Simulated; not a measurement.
**Geometry relaxation of InCl (charge +1)**

- system: InCl, charge +1, multiplicity 2
- method: r2SCAN/def2-SVP, UKS, core potentials def2-SVP

The geometry comes from this level: PBE0-D4/def2-TZVP. Figures and captions count atoms from 1; the log counts them from 0 in places.

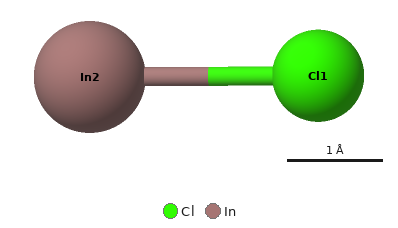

*The structure as given in the input (ball-and-stick view, seen on its broad side; atoms are numbered from 1 in the order of the input). Sticks mark near contacts.*

Bond lengths as drawn: Cl–In 2.41 Å.

### Results in brief

```tsv
quantity	value
outcome	converged
total energy	−649.958658 hartree
basis functions	44
largest force	0.002 eV/Å
⟨S²⟩	0.757
SCF solution under orbital rotations	stable
hardware	1 thread of Arm Neoverse V1, 112 GiB of memory available, shared host
wall time	19 s
peak memory	0.14 GiB
```

### Input file
```yaml
crystal:
  periodic: [false, false, false]
  atoms:
    - {symbol: Cl, position_ang: [0.000000, -0.000000, -0.013930]}
    - {symbol: In, position_ang: [-0.000000, 0.000000, 2.399590]}
basis:
  gaussian: {orbitals: def2-SVP}
total_charge: 1
magnetization: {spin_polarized: true, initial_magnetization: 1}
hamiltonian: {xc: r2scan}
relax: {}
```

Launch command:
```bash
dft run input.yaml --threads 1 --pin off --max-ram 3480MiB --events-out events.jsonl --progress --plain --runs-dir runs
```

### The program's output
```
The last accepted step is kept in runs//last_step.txt (removed where the run ends without a failure and the disk answers)
Functional definition: r2SCAN
  name "r2SCAN"
  parameter k0 = 0.174
  parameter k1 = 0.065
  parameter a1 = 4.9479
  exchange = r2scan_x(k0 = k0, k1 = k1, a1 = a1)
  correlation = r2scan_c
511 factors; their error is unknown
mean field evaluation 1: about -17678.4239 eV, gradient 3.2e1 eV
mean field evaluation 2: about -17542.4320 eV, gradient 1.0e2 eV
mean field evaluation 4: about -17685.9910 eV, gradient 5.7e0 eV
mean field evaluation 8: about -17686.2650 eV, gradient 1.3e-1 eV
mean field evaluation 16: about -17686.2502 eV, gradient 7.9e-6 eV
mean field evaluation 32: about -17686.2337 eV, gradient 9.9e-1 eV
mean field -17686.25017816 eV, -649.9577058766 hartree, gradient 7.7e-6 eV, S^2 0.757895; 4 other end points of the search recorded, 0 dependent functions left out
the calculation of the forces begins
reference -17686.25019303 eV, -649.9577064227 hartree; 19, 18 occupied and 25, 26 virtual orbitals, 511 factors
relax step   1: F+E_penalty+E_count = -17686.25017816 eV  Δ(F+E_penalty+E_count) = +0.000e0 eV  max|allowed force component| = 6.437e-1 eV/Å  Δτ_max = 0.0000 Å  (82 SCF iters, accepted)
these checks for a lower state are left out or cut short: starts, cluster_reference, orbital_swaps, neighbouring_geometries, increment
511 factors; their error is unknown
mean field -17686.27605889 eV, -649.9586569759 hartree, gradient 1.4e-5 eV, S^2 0.756523; 0 other end points of the search recorded, 0 dependent functions left out
the calculation of the forces begins
reference -17686.27607380 eV, -649.9586575238 hartree; 19, 18 occupied and 25, 26 virtual orbitals, 511 factors
relax step   2: F+E_penalty+E_count = -17686.27605889 eV  Δ(F+E_penalty+E_count) = -2.588e-2 eV  max|allowed force component| = 1.843e-3 eV/Å  Δτ_max = 0.0372 Å  (32 SCF iters, accepted)
511 factors; their error is unknown
mean field evaluation 64: about -17684.6314 eV, gradient 5.4e-2 eV
```

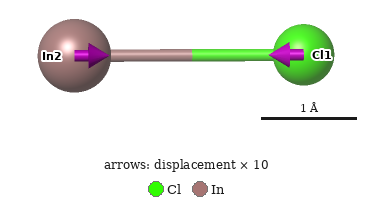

*The starting structure with the displacements as pink arrows, magnified 10 times (ball-and-stick view, seen on its broad side). The two geometries are laid on each other by the best rigid fit.*

The largest moves after the best rigid fit, 0.037 Å, are those of Cl1 and In2. Largest moves by element: In 0.037 Å, Cl 0.037 Å. Among the contacts that change: Cl1–In2 2.414 → 2.339 Å. The energy falls by 0.60 kcal/mol in 1 geometry step. The largest force component goes from 0.64 to 0.0018 eV/Å. (Atoms are counted from 1 in the order of the input.)

```
mean field -17686.27605889 eV, -649.9586569759 hartree, gradient 1.4e-5 eV, S^2 0.756523; 4 other end points of the search recorded, 0 dependent functions left out
the calculation of the forces begins
reference -17686.27607380 eV, -649.9586575238 hartree; 19, 18 occupied and 25, 26 virtual orbitals, 511 factors
Total energy: -17686.27607380 eV, -649.9586575238 hartree
Atom 0 at    -0.000000     0.000000     0.023244 Å, force     0.000000    -0.000000     0.001843 eV/Å
Atom 1 at     0.000000    -0.000000     2.362416 Å, force    -0.000000     0.000000    -0.001843 eV/Å
Dipole moment:     0.000000    -0.000000     0.686605 e Å
```

### Trajectory as extended XYZ (Å, eV, eV/Å), 2 frames, from step=1 to step=2
```
2
Properties=species:S:1:pos:R:3:forces:R:3 step=1 energy=-17686.25018
Cl    0.0000    0.0000   -0.0139    0.0000   0.0000   0.6437
In    0.0000    0.0000    2.3996    0.0000   0.0000  -0.6437
2
Properties=species:S:1:pos:R:3:forces:R:3 step=2 energy=-17686.27606
Cl    0.0000    0.0000    0.0232    0.0000   0.0000   0.0018
In    0.0000    0.0000    2.3624    0.0000   0.0000  -0.0018
```

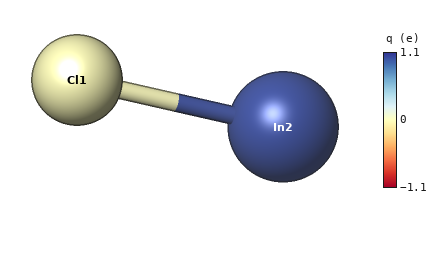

*Mulliken charges, as the colour of each atom (ball-and-stick view, seen at an oblique angle; atoms are numbered from 1 in the order of the input).*

By element: Cl −0.02 and In +1.02 e.
